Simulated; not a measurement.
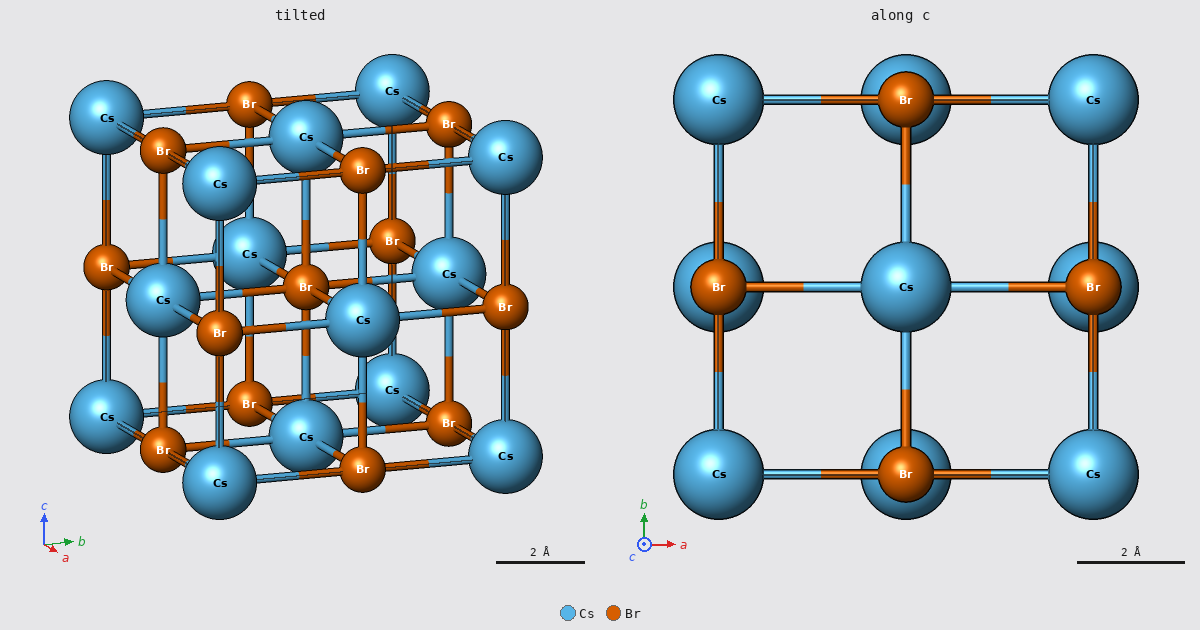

Crystal structure, ball-and-stick style, seen slightly off an axis and along the c axis. One conventional unit cell is framed, with atoms on its boundary repeated. Cell: a = 7.01 Å, b = 7.01 Å, c = 7.01 Å, α = 90.00°, β = 90.00°, γ = 90.00°.

The model was built from a generated cell, made by putting these elements into a known structure type (the compound may or may not exist in this form). The atoms were relaxed in a fixed cell with DFT, PAW plane waves, LDA.

**Explain the picture.**

Formula: CsBr. The lattice is face-centred cubic and the space group Fm-3m (No. 225). This arrangement goes by the name rock salt (NaCl type). The cell has 8 atoms, namely 4 Cs, 4 Br. Each Cs atom is coordinated by six Br in an octahedral arrangement at about 3.5 Å. Each Br is bonded to six Cs in an octahedral arrangement at about 3.5 Å. The bonds build a three-dimensional framework.

Results below were computed with DFT, PAW plane waves, LDA; the settings were 420 eV cutoff, k-points about 0.26 Å⁻¹ apart, Fermi-Dirac smearing of 0.1 eV, no spin polarisation.

**Is the electronic structure metallic or gapped?**

An insulator at this level, with a gap of 4.24 eV on the k-mesh.

**What are the atomic charges by Bader's partition?**

Cs +0.79 e; Br -0.79 e.

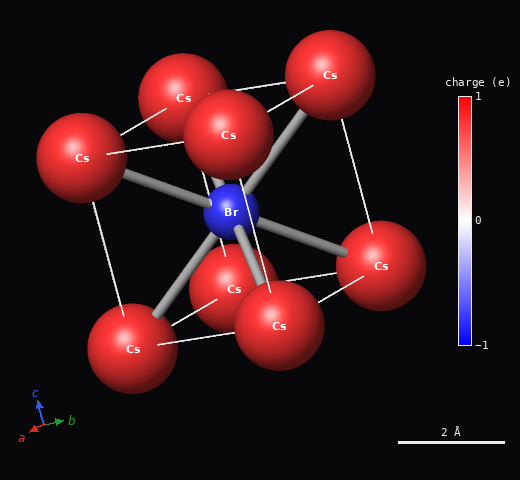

The atoms coloured by those charges. The run's cell of 2 atoms is drawn, so axes and origin can differ from the first picture.

**Does this geometry sit at a stationary point of the energy?**

Yes. All forces vanish to within 0.01 eV/Å. The pressure is 0.1 GPa, close to zero.

Cost: the run behind this (2 atoms in its input) took 7 s on 2 threads of Arm Neoverse N1, with a peak memory of 0.33 GiB. The command was `dft run input.yaml --threads 2 --pin off --max-ram 2560MiB --backend cpu --events-out ev --progress --plain --runs-dir out`. The host was shared, so the time is rough. The program was a development build.
